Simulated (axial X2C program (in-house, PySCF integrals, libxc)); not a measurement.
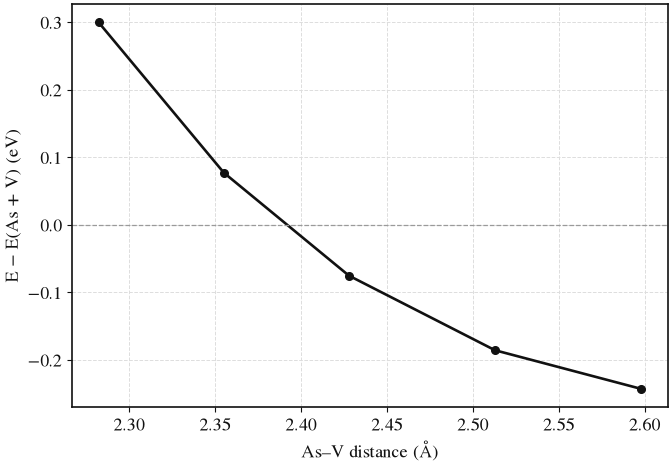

**Figure 1.** Energy at 5 bond lengths, for one set of occupations held fixed; the line joins the points. The lowest point is at 2.60 Å, the end of the range, so no minimum is bracketed. The lowest point lies 0.24 eV below As + V.

## Run report: AsV, relativistic diatomic calculation

AsV, single determinant with M_S = 1 and |Λ| = 1. Computed at this level: HF, spin-free X2C-1e, As dyall-cv3z, V dyall-cv3z (cores contracted) (axial X2C program (in-house, PySCF integrals, libxc)).

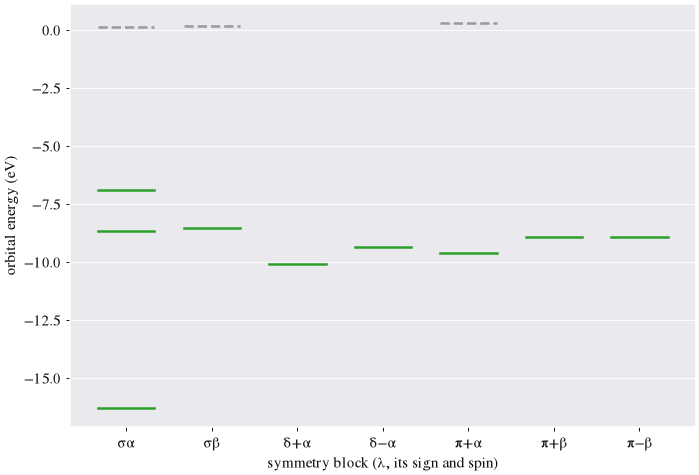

**Figure 2.** Orbital energies near the frontier at 2.43 Å, filled (solid) and empty (dashed); a label such as π−α means λ = −1 and α spin. The highest filled orbital (σα; 48 % V s, 44 % As p) lies at −6.90 eV, the lowest empty one (σα; 47 % V p, 27 % V s) at 0.10 eV.

Input and output of the run follow.

**Input file**
```
{"zs": [33, 23], "q": 0, "bas": ["dyall-cv3z", "dyall-cv3z"], "levels": ["PBE0", "HF", "TPSSh"], "cc": true, "r0": 2.55, "thr": -2.0, "nmax": 90, "npts": 10, "nst": 2, "ntry": 6}
```

The line is the task of a batch: nuclear charges, charge, bases, the levels to run, a first guess of the distance and further settings. This report covers HF without spin-orbit coupling. The log is that of the reference distance 2.428 Å.

The run was one of a batch that the task file lists, launched with:
```bash
python <driver script> task.json out
```

**The program's output**
```
spin-free X2C-1e  HF
basis functions 219  fitting functions 1229  grid points 5801
iter        total energy     max residual
   1      -3207.186059551     3.02e-01
   2      -3207.224892092     1.04e-02
   3      -3207.230065707     6.94e-03
   4      -3207.231579164     8.13e-03
   5      -3207.233164320     6.47e-03
   6      -3207.234141084     4.44e-03
   7      -3207.234537374     2.66e-03
   8      -3207.234761758     1.58e-03
   9      -3207.234911942     9.78e-04
  10      -3207.235040603     6.21e-04
  11      -3207.235098838     4.52e-04
  12      -3207.235125771     3.43e-04
  13      -3207.235145435     2.24e-04
  14      -3207.235154540     1.38e-04
  15      -3207.235158552     8.80e-05
  16      -3207.235160361     2.71e-05
  17      -3207.235160544     2.35e-05
  18      -3207.235160566     9.49e-06
  19      -3207.235160568     4.11e-06
  20      -3207.235160568     8.95e-07
converged
one-electron -4782.94413637  Coulomb 1537.80834841  exact exchange -127.52173797  xc functional 0.00000000  nuclear repulsion 165.42236536
correlated 10  virtual 314  natural virtual 90  E(MP2) -0.176502270  MP2 remainder -0.008372868
iter   CCSD correlation   residual
   1     -0.185909814   1.17e-01
   2     -0.193211693   6.18e-02
   3     -0.195771788   3.84e-02
   4     -0.197416228   2.81e-02
   5     -0.198617054   1.69e-02
   6     -0.198886547   8.18e-03
   7     -0.199026581   4.03e-03
   8     -0.199034610   1.93e-03
   9     -0.199048077   1.13e-03
  10     -0.199059446   7.37e-04
  11     -0.199063251   4.84e-04
  12     -0.199065845   2.94e-04
  13     -0.199066596   1.79e-04
  14     -0.199069354   9.81e-05
  15     -0.199071738   5.99e-05
  16     -0.199073905   3.81e-05
  17     -0.199074370   1.98e-05
  18     -0.199074718   1.19e-05
  19     -0.199074908   7.14e-06
  20     -0.199075045   4.39e-06
  21     -0.199075155   3.01e-06
  22     -0.199075174   1.97e-06
(T) -0.01087769153105449  T1 0.0764  D1 0.2097  max T2 0.086
```

**The points of the curve**

```csv
R (Å),E (hartree),"dipole (D; origin at the first atom, positive when the second is positive)",highest filled (eV),lowest empty (eV)
2.282,−3207.221377,4.56,−6.89,0.21
2.355,−3207.229560,4.74,−6.92,0.17
2.428,−3207.235161,4.91,−6.90,0.10
2.513,−3207.239218,5.05,−6.82,0.03
2.598,−3207.241319,5.08,−6.70,−0.04
```

**Results in brief**

- outcome: converged
- largest ⟨S²⟩ along the curve: 4.15
- hardware: 1 thread of Intel Xeon (Granite Rapids), 128 GiB of memory available, shared host
- wall time: 2.6 s

**Remarks**

Hartree–Fock lacks correlation, so it usually binds too weakly. ⟨S²⟩ reaches 4.15 where a pure state of this multiplicity has 2.00, so the determinant is spin-contaminated. To bear in mind: 5 of the 10 points asked for were kept.
